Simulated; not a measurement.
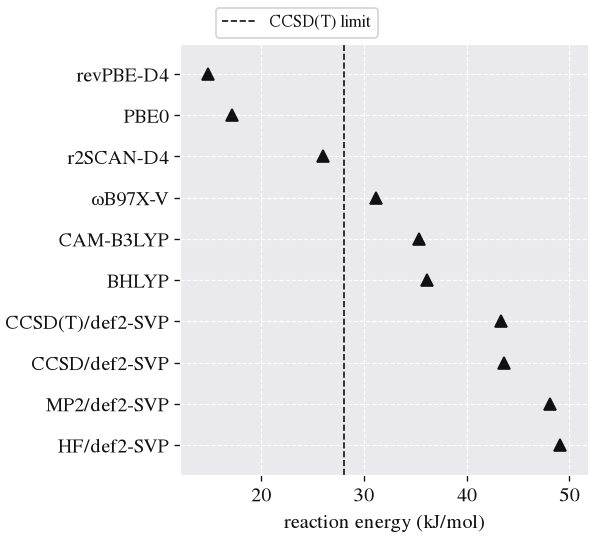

Electronic reaction energy of CH₆GeO₂ (C[O][GeH2][OH]) + CH₆Si (C[SiH3]) → CH₈GeOSi (C[SiH2][GeH2][OH]) + CH₄O (CO) (SMILES in brackets) at several levels (functionals in def2-TZVPP unless a basis is named), isolated molecules at PBE0-D4 triple-zeta geometries, minima by their frequencies, no zero-point or thermal terms. The line is frozen-core CCSD(T) at the basis limit (MP2 extrapolated from triple and quadruple zeta, plus CCSD(T) less MP2 in a smaller set). No dispersion term is added to PBE0, CAM-B3LYP and BHLYP. The distance of CCSD(T)/def2-SVP, CCSD/def2-SVP, MP2/def2-SVP and HF/def2-SVP to the limit includes basis error. The limit lies 4.9 kJ/mol from CCSD(T)/def2-TZVPP, so the line itself is uncertain by a part of that.

> What range do the values span, the line included?

From 14.9 kJ/mol (revPBE-D4) to 49.1 kJ/mol (HF/def2-SVP).

> Which level comes closest to the line (CCSD(T) limit), and which misses most?

Closest r2SCAN-D4 (26.0 kJ/mol), against 28.1 kJ/mol; farthest HF/def2-SVP (49.1 kJ/mol).

Known limits of this run: no scalar relativity up to krypton; outer-core shells are correlated without core-valence functions, which makes the correlated values less sure; one conformer of each flexible molecule.
